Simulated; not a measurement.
Ligand exchange: C4H9Br + C4H11NSi → C4H11N + C4H9BrSi

Species: C4H9Br `CCCCBr`, singlet; C4H11NSi `C=C[SiH](N)CC`, singlet; C4H11N (butylamine) `CCCCN`, singlet; C4H9BrSi `C=C[SiH](Br)CC`, singlet. The partners trade Br for NH2: C–Br and Si–NH2 bonds give way to C–NH2 and Si–Br.

Shapes, held fixed at every level: PBE0-D4/def2-TZVP. Flexible molecules stand in one conformer, not always the lowest. Programs: an electronic-structure code. Electronic energies: no zero-point or thermal term.

| level | kind | ΔE (kJ/mol) |
| --- | --- | --- |
| HF/def2-TZVPP | Hartree–Fock | -24.8 |
| PBE-D4/def2-TZVPP | GGA | -26.9 |
| r2SCAN-D4/def2-TZVPP | meta-GGA | -24.6 |
| B3LYP-D4/def2-TZVPP | global hybrid | -22.5 |
| PBE0-D4/def2-TZVPP | global hybrid | -29.3 |
| wB97M-V/def2-TZVPP | range-separated hybrid | -25.4 |
| B2PLYP/def2-TZVPP | double hybrid | -20.7 |
| MP2/def2-TZVPP | perturbation theory | -23.0 |

MP2/def2-TZVPP gives ΔE = -23.0 kJ/mol; the levels span -29.3 to -20.7. The median of the levels is -24.7. No measured value is set beside it here. Relativity is left out for Br unless named. Correlated rows may include outer-core shells of Br, which these sets cover unevenly.

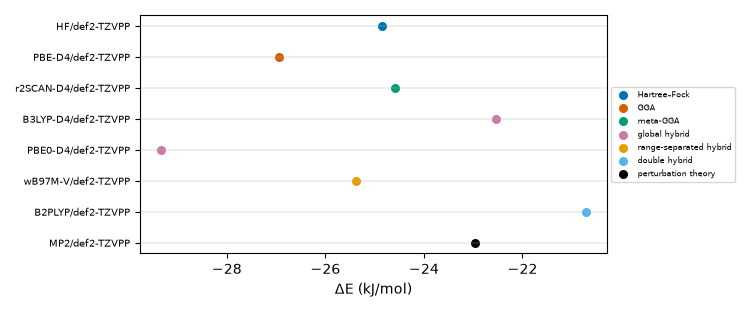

The values of the table, level by level.

Timing: 29 timed runs behind this (inputs of 14 to 17 atoms) took 1.8 s to 2.9 min of wall time each (median 6.5 s), on 2 to 4 threads of AMD EPYC 7R13 or Intel Xeon 6975P-C, plus one NVIDIA H100 GPU for 22 of the runs. The hosts and some GPUs were shared, so the times are rough. The program was a development build.
